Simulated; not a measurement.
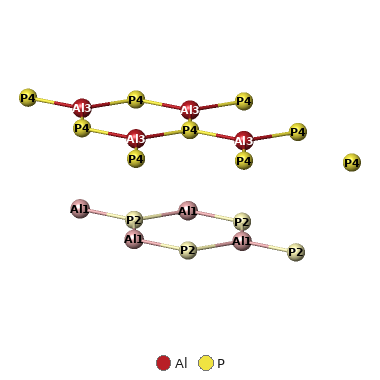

Two computed energy maps of cells of AlP. The picture above is the structure of the first map (first grid point; the lower layer is drawn fainter).

Map 1

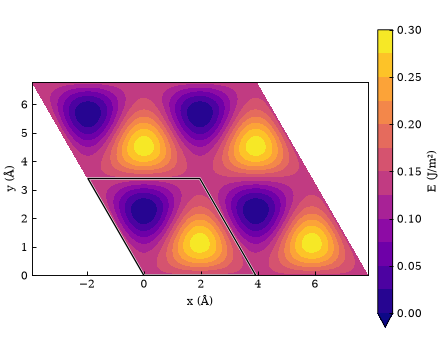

A bilayer of two AlP sheets of the honeycomb type, the upper one turned by 180 degrees about the normal (4 atoms in the cell). The upper layer of a bilayer is slid over the lower one; relaxed at each slide: nothing; the origin of the map has Al3 above Al1; the distance between the facing planes is held at 3.85 Å. Places are given modulo a cell vector. The map is drawn in real space over the plane of the slide. The grid has 6 × 6 points; 10 points were computed and 26 follow by symmetry. All energies are given in J/m² relative to the lowest grid point. At a held distance the lowest stacking need not be the one that binds best once the distance relaxes. Level of theory: DFT PBE+D3(BJ), scalar-relativistic, plane waves, PAW. Settings: cutoff 420 eV, k-mesh 9×9×1, gaussian smearing 0.05 eV, no spin polarisation.

Drawn: filled contours, the outline of one cell of the 2 × 2 shown. Between grid points the surface is interpolated.

Map 2

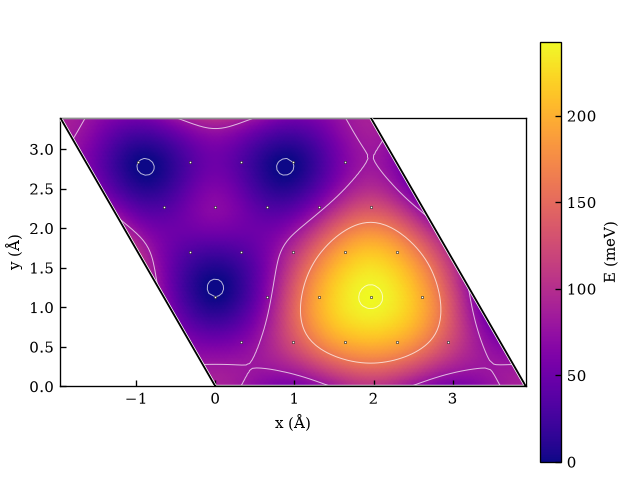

Cu on a two-dimensional sheet of AlP of the honeycomb type (8 atoms of substrate and one adsorbate in a 2 × 2 cell). Cu is moved over the surface cell at a fixed height above a rigid substrate; the origin of the map has the adsorbate above Al1; the height is held at 2.50 Å. Places are given modulo a cell vector. The map is drawn in real space over the plane of the surface. Grid: 6 × 6 points; 10 points were computed and 26 follow by symmetry. Places are given in fractions of the 1 × 1 surface cell. All energies are given in meV relative to the lowest grid point. At a fixed height the lowest place need not be the adsorption site. Theory: DFT PBE+D3(BJ), scalar-relativistic, plane waves, PAW. Settings: cutoff 420 eV, k-mesh 6×6×1, gaussian smearing 0.05 eV, spin-polarised.

The picture shows a smooth colour map with a few white contour lines, dots at the grid points, the outline of one cell of the plane. Between grid points the surface is interpolated.

What does each map show?

Answer. Map 1: The lowest grid point is at (2/6, 4/6) of the cell vectors. The highest grid point, (4/6, 2/6) of the cell vectors, lies 0.290 J/m² above the lowest. On the interpolated surface the easiest way out of the lowest well to its copy in the next cell or period passes a barrier of about 0.14 J/m². Facing atoms of the upper layer at the lowest point: Al above P, P above Al; at the highest: Al above a hollow, P above P.
Map 2: The lowest grid point is at a bridge site between Al and P, (1/6, 2/6) of the cell vectors; the map holds 3 wells of about this depth. The highest grid point, a sixfold hollow (Al–Al–Al–P–P–P), (4/6, 2/6) of the cell vectors, lies 243 meV above the lowest. On the interpolated surface the easiest way out of the lowest well to a well of about the same depth near a bridge site between Al and P, (4/6, 5/6) of the cell vectors passes a barrier of about 52 meV, counted from the interpolated bottom of the well. At the lowest point the adsorbate has 1 Al at 2.74 Å and 1 P at 2.75 Å as nearest neighbours, at the highest 3 Al at 3.37 Å and 3 P at 3.38 Å.

PAW datasets: the set soft_1.

Time and hardware: of two timed runs behind this (inputs of 4 to 9 atoms), the shorter needed 95 s of wall time and the longer 25 min, on one thread of AMD EPYC 7R43 (Zen 3) or Arm Neoverse V2. Launch command: `dft run input.yaml --threads 1 --pin off --max-ram 3072MiB --backend cpu --events-out ev --progress --plain --runs-dir out`. The hosts were shared, and the program was a development build.
